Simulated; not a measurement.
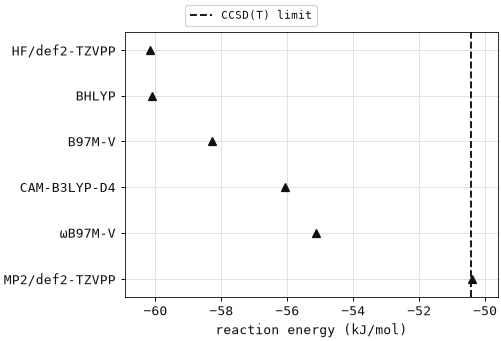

Electronic reaction energy of BSiH₅O₄ (BO[Si](O)(O)O) + HF (F) → SiH₃O₃F (O[Si](O)(O)F) + BH₃O (BO) (SMILES in brackets) at several levels (functionals in def2-TZVPP unless a basis is named), isolated molecules at PBE0-D4 triple-zeta geometries, minima by their frequencies, no zero-point or thermal terms. The line is frozen-core CCSD(T) at the basis limit (MP2 extrapolated from triple and quadruple zeta, plus CCSD(T) less MP2 in a smaller set). No dispersion term is added to BHLYP. The distance of MP2/def2-TZVPP to the limit includes basis error.

### What range do the values span, the line included?

From −60.2 kJ/mol (HF/def2-TZVPP) to −50.4 kJ/mol (MP2/def2-TZVPP).

### Which level comes closest to the line (CCSD(T) limit), and which misses most?

Closest MP2/def2-TZVPP (−50.4 kJ/mol), against −50.4 kJ/mol; farthest HF/def2-TZVPP (−60.2 kJ/mol).

Known limits of this run: one conformer of each flexible molecule.
